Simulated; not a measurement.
## AlH4SClO: molecular dynamics (part 1 of 4)

- system: AlH4SClO
- method: RKS B3LYP-D4/6-31G*

It belongs to a series of runs on one base structure; here: dynamics from the highest image of the converged band. Figures and captions count atoms from 1; the log counts them from 0 in places.

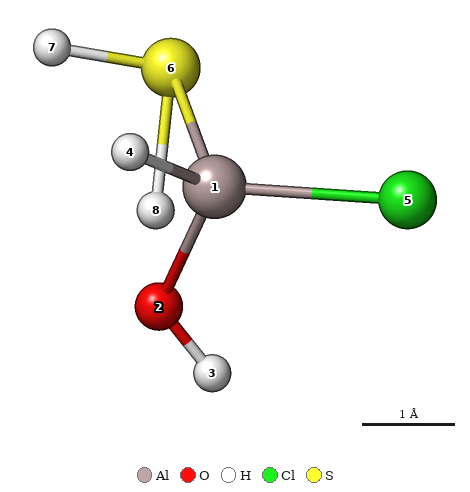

Figure 1. The starting structure (ball-and-stick view, seen at a tilt; atoms are numbered from 1 in the order of the input). Sticks mark near contacts.

### Input file
```yaml
crystal:
  periodic: [false, false, false]
  atoms:
    - { symbol: Al, position_ang: [-0.008897, 0.346123, 0.136144] }
    - { symbol: O, position_ang: [-0.190674, -0.178768, 1.881784] }
    - { symbol: H, position_ang: [-0.982322, -0.664224, 2.164755] }
    - { symbol: H, position_ang: [1.365226, 0.035593, -0.556576] }
    - { symbol: Cl, position_ang: [-1.854949, 0.107171, -0.900071] }
    - { symbol: S, position_ang: [-0.029636, 2.505609, 1.255911] }
    - { symbol: H, position_ang: [1.298703, 2.541046, 1.504074] }
    - { symbol: H, position_ang: [-0.245551, 1.179551, 2.069879] }
basis:
  gaussian: { orbitals: "6-31G*" }
hamiltonian:
  xc: b3lyp
  dispersion: d4
md:
  timestep: 0.5
  n_steps: 200
  ensemble: nve
  temperature: 300.0
  initial_velocities: maxwell_boltzmann
  seed: 8189
```

Run on 1 thread of Intel Xeon (Granite Rapids), 32 GiB of memory available, shared host.

Run as:
```bash
dft run input.yaml --threads 1 --pin off --max-ram 2048MiB --backend cpu --events-out ev --progress --plain --runs-dir out
```

### The program's output
```
Engine: dft, x86_64-unknown-linux-gnu
Functional definition: B3LYP
  parameter a0 = 0.2
  parameter ax = 0.72
  parameter ac = 0.81
  exchange = (1 - a0 - ax)*slater_x + ax*b88_x + a0*exact_x
  correlation = (1 - ac)*vwn_rpa_c + ac*lyp_c
808 factors; integrals over basis functions are off by at most 7.3e-4 eV
mean field evaluation 1: about -32065.6595 eV, gradient 5.0e1 eV
mean field evaluation 2: about -32056.0251 eV, gradient 8.8e1 eV
mean field evaluation 4: about -32070.1781 eV, gradient 2.8e0 eV
mean field evaluation 8: about -32070.2107 eV, gradient 1.0e-1 eV
mean field evaluation 16: about -32070.2107 eV, gradient 5.2e-5 eV
mean field -32070.21072451 eV, -1178.5585061561 hartree, gradient 5.2e-5 eV, S^2 0.000000; 0 other end points of the search recorded, 0 dependent functions left out
the calculation of the forces begins
reference -32070.21099260 eV, -1178.5585160084 hartree; 29, 29 occupied and 51, 51 virtual orbitals, 808 factors
md step     0: t =     0.00 fs  T =   300.0 K  F+E_penalty+E_count = -32070.52153105 eV  E_kin = 0.232668 eV  conserved = -32070.28886305 eV  (25 SCF iters)
these checks for a lower state are left out or cut short: starts, cluster_reference, orbital_swaps, neighbouring_geometries, increment
808 factors; integrals over basis functions are off by at most 7.3e-4 eV
mean field -32070.20520189 eV, -1178.5583032036 hartree, gradient 7.8e-6 eV, S^2 0.000000; 0 other end points of the search recorded, 0 dependent functions left out
the calculation of the forces begins
reference -32070.20546960 eV, -1178.5583130418 hartree; 29, 29 occupied and 51, 51 virtual orbitals, 808 factors
md step     1: t =     0.50 fs  T =   293.3 K  F+E_penalty+E_count = -32070.51626701 eV  E_kin = 0.227511 eV  conserved = -32070.28875650 eV  (29 SCF iters, 3 dispersion substeps)
[... from here on the SCF iterations and repeated set-up lines of each step are left out, up to the last step ...]
md step     2: t =     1.00 fs  T =   276.0 K  F+E_penalty+E_count = -32070.50237045 eV  E_kin = 0.214047 eV  conserved = -32070.28832384 eV  (29 SCF iters, 3 dispersion substeps)
md step     3: t =     1.50 fs  T =   256.5 K  F+E_penalty+E_count = -32070.48668937 eV  E_kin = 0.198905 eV  conserved = -32070.28778392 eV  (29 SCF iters, 3 dispersion substeps)
md step     4: t =     2.00 fs  T =   245.0 K  F+E_penalty+E_count = -32070.47749803 eV  E_kin = 0.190001 eV  conserved = -32070.28749726 eV  (29 SCF iters, 3 dispersion substeps)
md step     5: t =     2.50 fs  T =   246.9 K  F+E_penalty+E_count = -32070.47914051 eV  E_kin = 0.191470 eV  conserved = -32070.28767074 eV  (29 SCF iters, 3 dispersion substeps)
md step     6: t =     3.00 fs  T =   259.0 K  F+E_penalty+E_count = -32070.48901835 eV  E_kin = 0.200860 eV  conserved = -32070.28815820 eV  (29 SCF iters, 3 dispersion substeps)
md step     7: t =     3.50 fs  T =   272.2 K  F+E_penalty+E_count = -32070.49970140 eV  E_kin = 0.211096 eV  conserved = -32070.28860590 eV  (29 SCF iters, 3 dispersion substeps)
md step     8: t =     4.00 fs  T =   277.7 K  F+E_penalty+E_count = -32070.50414854 eV  E_kin = 0.215392 eV  conserved = -32070.28875647 eV  (28 SCF iters, 3 dispersion substeps)
md step     9: t =     4.50 fs  T =   272.2 K  F+E_penalty+E_count = -32070.49968924 eV  E_kin = 0.211102 eV  conserved = -32070.28858765 eV  (28 SCF iters, 3 dispersion substeps)
md step    10: t =     5.00 fs  T =   258.3 K  F+E_penalty+E_count = -32070.48859473 eV  E_kin = 0.200359 eV  conserved = -32070.28823538 eV  (28 SCF iters, 3 dispersion substeps)
md step    11: t =     5.50 fs  T =   242.8 K  F+E_penalty+E_count = -32070.47615130 eV  E_kin = 0.188286 eV  conserved = -32070.28786577 eV  (28 SCF iters, 3 dispersion substeps)
md step    12: t =     6.00 fs  T =   232.7 K  F+E_penalty+E_count = -32070.46810719 eV  E_kin = 0.180505 eV  conserved = -32070.28760240 eV  (28 SCF iters, 3 dispersion substeps)
md step    13: t =     6.50 fs  T =   233.6 K  F+E_penalty+E_count = -32070.46867109 eV  E_kin = 0.181157 eV  conserved = -32070.28751426 eV  (28 SCF iters, 3 dispersion substeps)
md step    14: t =     7.00 fs  T =   247.2 K  F+E_penalty+E_count = -32070.47935365 eV  E_kin = 0.191726 eV  conserved = -32070.28762733 eV  (28 SCF iters, 3 dispersion substeps)
md step    15: t =     7.50 fs  T =   271.6 K  F+E_penalty+E_count = -32070.49854215 eV  E_kin = 0.210610 eV  conserved = -32070.28793169 eV  (28 SCF iters, 3 dispersion substeps)
md step    16: t =     8.00 fs  T =   300.9 K  F+E_penalty+E_count = -32070.52171542 eV  E_kin = 0.233339 eV  conserved = -32070.28837603 eV  (28 SCF iters, 3 dispersion substeps)
md step    17: t =     8.50 fs  T =   326.9 K  F+E_penalty+E_count = -32070.54237301 eV  E_kin = 0.253519 eV  conserved = -32070.28885437 eV  (27 SCF iters, 3 dispersion substeps)
md step    18: t =     9.00 fs  T =   341.2 K  F+E_penalty+E_count = -32070.55382394 eV  E_kin = 0.264618 eV  conserved = -32070.28920623 eV  (28 SCF iters, 3 dispersion substeps)
md step    19: t =     9.50 fs  T =   338.4 K  F+E_penalty+E_count = -32070.55171472 eV  E_kin = 0.262448 eV  conserved = -32070.28926705 eV  (28 SCF iters, 3 dispersion substeps)
md step    20: t =    10.00 fs  T =   319.1 K  F+E_penalty+E_count = -32070.53645454 eV  E_kin = 0.247487 eV  conserved = -32070.28896770 eV  (28 SCF iters, 3 dispersion substeps)
md step    21: t =    10.50 fs  T =   290.9 K  F+E_penalty+E_count = -32070.51401149 eV  E_kin = 0.225591 eV  conserved = -32070.28842049 eV  (28 SCF iters, 3 dispersion substeps)
md step    22: t =    11.00 fs  T =   265.7 K  F+E_penalty+E_count = -32070.49393973 eV  E_kin = 0.206062 eV  conserved = -32070.28787747 eV  (28 SCF iters, 3 dispersion substeps)
md step    23: t =    11.50 fs  T =   255.0 K  F+E_penalty+E_count = -32070.48537405 eV  E_kin = 0.197794 eV  conserved = -32070.28757981 eV  (28 SCF iters, 3 dispersion substeps)
md step    24: t =    12.00 fs  T =   265.0 K  F+E_penalty+E_count = -32070.49322205 eV  E_kin = 0.205560 eV  conserved = -32070.28766171 eV  (28 SCF iters, 3 dispersion substeps)
md step    25: t =    12.50 fs  T =   294.0 K  F+E_penalty+E_count = -32070.51612757 eV  E_kin = 0.228003 eV  conserved = -32070.28812442 eV  (28 SCF iters, 3 dispersion substeps)
md step    26: t =    13.00 fs  T =   332.5 K  F+E_penalty+E_count = -32070.54670145 eV  E_kin = 0.257908 eV  conserved = -32070.28879327 eV  (28 SCF iters, 3 dispersion substeps)
md step    27: t =    13.50 fs  T =   367.6 K  F+E_penalty+E_count = -32070.57441583 eV  E_kin = 0.285066 eV  conserved = -32070.28934993 eV  (28 SCF iters, 3 dispersion substeps)
md step    28: t =    14.00 fs  T =   388.0 K  F+E_penalty+E_count = -32070.59041740 eV  E_kin = 0.300887 eV  conserved = -32070.28953053 eV  (28 SCF iters, 3 dispersion substeps)
md step    29: t =    14.50 fs  T =   389.6 K  F+E_penalty+E_count = -32070.59146890 eV  E_kin = 0.302172 eV  conserved = -32070.28929667 eV  (28 SCF iters, 3 dispersion substeps)
md step    30: t =    15.00 fs  T =   376.3 K  F+E_penalty+E_count = -32070.58063129 eV  E_kin = 0.291821 eV  conserved = -32070.28880987 eV  (28 SCF iters, 3 dispersion substeps)
md step    31: t =    15.50 fs  T =   356.7 K  F+E_penalty+E_count = -32070.56495911 eV  E_kin = 0.276668 eV  conserved = -32070.28829151 eV  (28 SCF iters, 3 dispersion substeps)
md step    32: t =    16.00 fs  T =   340.7 K  F+E_penalty+E_count = -32070.55217932 eV  E_kin = 0.264267 eV  conserved = -32070.28791242 eV  (28 SCF iters, 3 dispersion substeps)
md step    33: t =    16.50 fs  T =   335.6 K  F+E_penalty+E_count = -32070.54803409 eV  E_kin = 0.260280 eV  conserved = -32070.28775415 eV  (28 SCF iters, 3 dispersion substeps)
md step    34: t =    17.00 fs  T =   344.5 K  F+E_penalty+E_count = -32070.55496946 eV  E_kin = 0.267159 eV  conserved = -32070.28781036 eV  (29 SCF iters, 3 dispersion substeps)
md step    35: t =    17.50 fs  T =   366.5 K  F+E_penalty+E_count = -32070.57221614 eV  E_kin = 0.284217 eV  conserved = -32070.28799879 eV  (29 SCF iters, 3 dispersion substeps)
md step    36: t =    18.00 fs  T =   398.3 K  F+E_penalty+E_count = -32070.59707795 eV  E_kin = 0.308893 eV  conserved = -32070.28818491 eV  (28 SCF iters, 3 dispersion substeps)
md step    37: t =    18.50 fs  T =   436.8 K  F+E_penalty+E_count = -32070.62698902 eV  E_kin = 0.338743 eV  conserved = -32070.28824597 eV  (27 SCF iters, 3 dispersion substeps)
md step    38: t =    19.00 fs  T =   481.1 K  F+E_penalty+E_count = -32070.66129550 eV  E_kin = 0.373116 eV  conserved = -32070.28817992 eV  (28 SCF iters, 3 dispersion substeps)
md step    39: t =    19.50 fs  T =   532.4 K  F+E_penalty+E_count = -32070.70113177 eV  E_kin = 0.412946 eV  conserved = -32070.28818626 eV  (28 SCF iters, 3 dispersion substeps)
md step    40: t =    20.00 fs  T =   590.3 K  F+E_penalty+E_count = -32070.74640448 eV  E_kin = 0.457847 eV  conserved = -32070.28855730 eV  (28 SCF iters, 3 dispersion substeps)
md step    41: t =    20.50 fs  T =   647.7 K  F+E_penalty+E_count = -32070.79168123 eV  E_kin = 0.502323 eV  conserved = -32070.28935788 eV  (28 SCF iters, 3 dispersion substeps)
md step    42: t =    21.00 fs  T =   690.3 K  F+E_penalty+E_count = -32070.82558887 eV  E_kin = 0.535404 eV  conserved = -32070.29018514 eV  (28 SCF iters, 3 dispersion substeps)
md step    43: t =    21.50 fs  T =   704.7 K  F+E_penalty+E_count = -32070.83689584 eV  E_kin = 0.546529 eV  conserved = -32070.29036707 eV  (28 SCF iters, 3 dispersion substeps)
md step    44: t =    22.00 fs  T =   689.3 K  F+E_penalty+E_count = -32070.82416526 eV  E_kin = 0.534611 eV  conserved = -32070.28955464 eV  (28 SCF iters, 3 dispersion substeps)
md step    45: t =    22.50 fs  T =   660.4 K  F+E_penalty+E_count = -32070.80035691 eV  E_kin = 0.512143 eV  conserved = -32070.28821366 eV  (28 SCF iters, 3 dispersion substeps)
md step    46: t =    23.00 fs  T =   642.5 K  F+E_penalty+E_count = -32070.78568292 eV  E_kin = 0.498318 eV  conserved = -32070.28736523 eV  (29 SCF iters, 3 dispersion substeps)
md step    47: t =    23.50 fs  T =   651.5 K  F+E_penalty+E_count = -32070.79285985 eV  E_kin = 0.505256 eV  conserved = -32070.28760429 eV  (29 SCF iters, 3 dispersion substeps)
md step    48: t =    24.00 fs  T =   683.3 K  F+E_penalty+E_count = -32070.81848739 eV  E_kin = 0.529948 eV  conserved = -32070.28853978 eV  (28 SCF iters, 3 dispersion substeps)
md step    49: t =    24.50 fs  T =   720.6 K  F+E_penalty+E_count = -32070.84827104 eV  E_kin = 0.558895 eV  conserved = -32070.28937654 eV  (28 SCF iters, 3 dispersion substeps)
md step    50: t =    25.00 fs  T =   746.3 K  F+E_penalty+E_count = -32070.86847995 eV  E_kin = 0.578770 eV  conserved = -32070.28970947 eV  (28 SCF iters, 3 dispersion substeps)
md step    51: t =    25.50 fs  T =   751.5 K  F+E_penalty+E_count = -32070.87249170 eV  E_kin = 0.582868 eV  conserved = -32070.28962363 eV  (28 SCF iters, 3 dispersion substeps)
md step    52: t =    26.00 fs  T =   736.2 K  F+E_penalty+E_count = -32070.86029604 eV  E_kin = 0.570949 eV  conserved = -32070.28934660 eV  (28 SCF iters, 3 dispersion substeps)
md step    53: t =    26.50 fs  T =   704.7 K  F+E_penalty+E_count = -32070.83548853 eV  E_kin = 0.546499 eV  conserved = -32070.28898910 eV  (28 SCF iters, 3 dispersion substeps)
md step    54: t =    27.00 fs  T =   664.1 K  F+E_penalty+E_count = -32070.80359243 eV  E_kin = 0.515069 eV  conserved = -32070.28852372 eV  (28 SCF iters, 3 dispersion substeps)
md step    55: t =    27.50 fs  T =   624.4 K  F+E_penalty+E_count = -32070.77219132 eV  E_kin = 0.484270 eV  conserved = -32070.28792116 eV  (29 SCF iters, 3 dispersion substeps)
md step    56: t =    28.00 fs  T =   597.9 K  F+E_penalty+E_count = -32070.75098109 eV  E_kin = 0.463674 eV  conserved = -32070.28730741 eV  (29 SCF iters, 3 dispersion substeps)
md step    57: t =    28.50 fs  T =   596.4 K  F+E_penalty+E_count = -32070.74954376 eV  E_kin = 0.462555 eV  conserved = -32070.28698919 eV  (27 SCF iters, 3 dispersion substeps)
md step    58: t =    29.00 fs  T =   625.9 K  F+E_penalty+E_count = -32070.77265959 eV  E_kin = 0.485399 eV  conserved = -32070.28726048 eV  (28 SCF iters, 3 dispersion substeps)
md step    59: t =    29.50 fs  T =   680.6 K  F+E_penalty+E_count = -32070.81601503 eV  E_kin = 0.527857 eV  conserved = -32070.28815829 eV  (28 SCF iters, 3 dispersion substeps)
md step    60: t =    30.00 fs  T =   743.2 K  F+E_penalty+E_count = -32070.86583904 eV  E_kin = 0.576428 eV  conserved = -32070.28941099 eV  (28 SCF iters, 3 dispersion substeps)
md step    61: t =    30.50 fs  T =   789.9 K  F+E_penalty+E_count = -32070.90322819 eV  E_kin = 0.612650 eV  conserved = -32070.29057841 eV  (28 SCF iters, 3 dispersion substeps)
md step    62: t =    31.00 fs  T =   799.5 K  F+E_penalty+E_count = -32070.91123484 eV  E_kin = 0.620088 eV  conserved = -32070.29114643 eV  (28 SCF iters, 3 dispersion substeps)
md step    63: t =    31.50 fs  T =   763.8 K  F+E_penalty+E_count = -32070.88299553 eV  E_kin = 0.592385 eV  conserved = -32070.29061101 eV  (28 SCF iters, 3 dispersion substeps)
md step    64: t =    32.00 fs  T =   696.3 K  F+E_penalty+E_count = -32070.82888613 eV  E_kin = 0.539997 eV  conserved = -32070.28888910 eV  (28 SCF iters, 3 dispersion substeps)
md step    65: t =    32.50 fs  T =   631.2 K  F+E_penalty+E_count = -32070.77644494 eV  E_kin = 0.489533 eV  conserved = -32070.28691241 eV  (28 SCF iters, 3 dispersion substeps)
md step    66: t =    33.00 fs  T =   605.2 K  F+E_penalty+E_count = -32070.75563311 eV  E_kin = 0.469358 eV  conserved = -32070.28627535 eV  (28 SCF iters, 3 dispersion substeps)
md step    67: t =    33.50 fs  T =   629.7 K  F+E_penalty+E_count = -32070.77591887 eV  E_kin = 0.488350 eV  conserved = -32070.28756890 eV  (28 SCF iters, 3 dispersion substeps)
md step    68: t =    34.00 fs  T =   681.4 K  F+E_penalty+E_count = -32070.81808750 eV  E_kin = 0.528459 eV  conserved = -32070.28962852 eV  (28 SCF iters, 3 dispersion substeps)
md step    69: t =    34.50 fs  T =   721.6 K  F+E_penalty+E_count = -32070.85058800 eV  E_kin = 0.559637 eV  conserved = -32070.29095098 eV  (28 SCF iters, 3 dispersion substeps)
md step    70: t =    35.00 fs  T =   722.8 K  F+E_penalty+E_count = -32070.85164592 eV  E_kin = 0.560612 eV  conserved = -32070.29103352 eV  (28 SCF iters, 3 dispersion substeps)
md step    71: t =    35.50 fs  T =   680.6 K  F+E_penalty+E_count = -32070.81802163 eV  E_kin = 0.527810 eV  conserved = -32070.29021135 eV  (28 SCF iters, 3 dispersion substeps)
md step    72: t =    36.00 fs  T =   608.7 K  F+E_penalty+E_count = -32070.76110525 eV  E_kin = 0.472115 eV  conserved = -32070.28899072 eV  (28 SCF iters, 3 dispersion substeps)
md step    73: t =    36.50 fs  T =   530.7 K  F+E_penalty+E_count = -32070.69936365 eV  E_kin = 0.411590 eV  conserved = -32070.28777364 eV  (28 SCF iters, 3 dispersion substeps)
md step    74: t =    37.00 fs  T =   470.4 K  F+E_penalty+E_count = -32070.65170559 eV  E_kin = 0.364819 eV  conserved = -32070.28688639 eV  (28 SCF iters, 3 dispersion substeps)
md step    75: t =    37.50 fs  T =   445.4 K  F+E_penalty+E_count = -32070.63201557 eV  E_kin = 0.345436 eV  conserved = -32070.28657980 eV  (23 SCF iters, 3 dispersion substeps)
md step    76: t =    38.00 fs  T =   461.8 K  F+E_penalty+E_count = -32070.64511405 eV  E_kin = 0.358181 eV  conserved = -32070.28693341 eV  (23 SCF iters, 3 dispersion substeps)
md step    77: t =    38.50 fs  T =   512.8 K  F+E_penalty+E_count = -32070.68549736 eV  E_kin = 0.397679 eV  conserved = -32070.28781839 eV  (26 SCF iters, 3 dispersion substeps)
md step    78: t =    39.00 fs  T =   580.7 K  F+E_penalty+E_count = -32070.73933527 eV  E_kin = 0.450338 eV  conserved = -32070.28899739 eV  (28 SCF iters, 3 dispersion substeps)
md step    79: t =    39.50 fs  T =   642.3 K  F+E_penalty+E_count = -32070.78835678 eV  E_kin = 0.498144 eV  conserved = -32070.29021298 eV  (28 SCF iters, 3 dispersion substeps)
md step    80: t =    40.00 fs  T =   674.7 K  F+E_penalty+E_count = -32070.81435806 eV  E_kin = 0.523236 eV  conserved = -32070.29112241 eV  (28 SCF iters, 3 dispersion substeps)
md step    81: t =    40.50 fs  T =   662.6 K  F+E_penalty+E_count = -32070.80506302 eV  E_kin = 0.513875 eV  conserved = -32070.29118777 eV  (28 SCF iters, 3 dispersion substeps)
md step    82: t =    41.00 fs  T =   609.1 K  F+E_penalty+E_count = -32070.76229917 eV  E_kin = 0.472391 eV  conserved = -32070.28990784 eV  (28 SCF iters, 3 dispersion substeps)
md step    83: t =    41.50 fs  T =   542.4 K  F+E_penalty+E_count = -32070.70829004 eV  E_kin = 0.420668 eV  conserved = -32070.28762230 eV  (28 SCF iters, 3 dispersion substeps)
md step    84: t =    42.00 fs  T =   506.5 K  F+E_penalty+E_count = -32070.67878277 eV  E_kin = 0.392802 eV  conserved = -32070.28598107 eV  (28 SCF iters, 3 dispersion substeps)
md step    85: t =    42.50 fs  T =   530.9 K  F+E_penalty+E_count = -32070.69834409 eV  E_kin = 0.411780 eV  conserved = -32070.28656453 eV  (23 SCF iters, 3 dispersion substeps)
md step    86: t =    43.00 fs  T =   605.0 K  F+E_penalty+E_count = -32070.75814445 eV  E_kin = 0.469244 eV  conserved = -32070.28890029 eV  (28 SCF iters, 3 dispersion substeps)
md step    87: t =    43.50 fs  T =   685.4 K  F+E_penalty+E_count = -32070.82263157 eV  E_kin = 0.531580 eV  conserved = -32070.29105139 eV  (28 SCF iters, 3 dispersion substeps)
md step    88: t =    44.00 fs  T =   729.3 K  F+E_penalty+E_count = -32070.85737679 eV  E_kin = 0.565609 eV  conserved = -32070.29176755 eV  (28 SCF iters, 3 dispersion substeps)
md step    89: t =    44.50 fs  T =   719.0 K  F+E_penalty+E_count = -32070.84872334 eV  E_kin = 0.557622 eV  conserved = -32070.29110171 eV  (28 SCF iters, 3 dispersion substeps)
md step    90: t =    45.00 fs  T =   664.0 K  F+E_penalty+E_count = -32070.80467390 eV  E_kin = 0.514995 eV  conserved = -32070.28967899 eV  (28 SCF iters, 3 dispersion substeps)
md step    91: t =    45.50 fs  T =   590.4 K  F+E_penalty+E_count = -32070.74599354 eV  E_kin = 0.457856 eV  conserved = -32070.28813715 eV  (28 SCF iters, 3 dispersion substeps)
md step    92: t =    46.00 fs  T =   527.5 K  F+E_penalty+E_count = -32070.69609365 eV  E_kin = 0.409090 eV  conserved = -32070.28700408 eV  (28 SCF iters, 3 dispersion substeps)
md step    93: t =    46.50 fs  T =   497.5 K  F+E_penalty+E_count = -32070.67247042 eV  E_kin = 0.385852 eV  conserved = -32070.28661819 eV  (28 SCF iters, 3 dispersion substeps)
md step    94: t =    47.00 fs  T =   508.4 K  F+E_penalty+E_count = -32070.68126285 eV  E_kin = 0.394257 eV  conserved = -32070.28700603 eV  (28 SCF iters, 3 dispersion substeps)
md step    95: t =    47.50 fs  T =   552.8 K  F+E_penalty+E_count = -32070.71663736 eV  E_kin = 0.428715 eV  conserved = -32070.28792196 eV  (28 SCF iters, 3 dispersion substeps)
md step    96: t =    48.00 fs  T =   612.9 K  F+E_penalty+E_count = -32070.76439846 eV  E_kin = 0.475341 eV  conserved = -32070.28905714 eV  (26 SCF iters, 3 dispersion substeps)
md step    97: t =    48.50 fs  T =   666.3 K  F+E_penalty+E_count = -32070.80692422 eV  E_kin = 0.516771 eV  conserved = -32070.29015291 eV  (28 SCF iters, 3 dispersion substeps)
md step    98: t =    49.00 fs  T =   692.2 K  F+E_penalty+E_count = -32070.82775109 eV  E_kin = 0.536868 eV  conserved = -32070.29088358 eV  (28 SCF iters, 3 dispersion substeps)
md step    99: t =    49.50 fs  T =   678.8 K  F+E_penalty+E_count = -32070.81715535 eV  E_kin = 0.526425 eV  conserved = -32070.29072994 eV  (28 SCF iters, 3 dispersion substeps)
```

The B3LYP-D4/6-31G* dynamics run behind this (8 atoms in its input) needed 6.5 min (wall time) on one thread of Intel Xeon 6975P-C (Granite Rapids). The machine was shared, so the time is rough. The program was a development build.
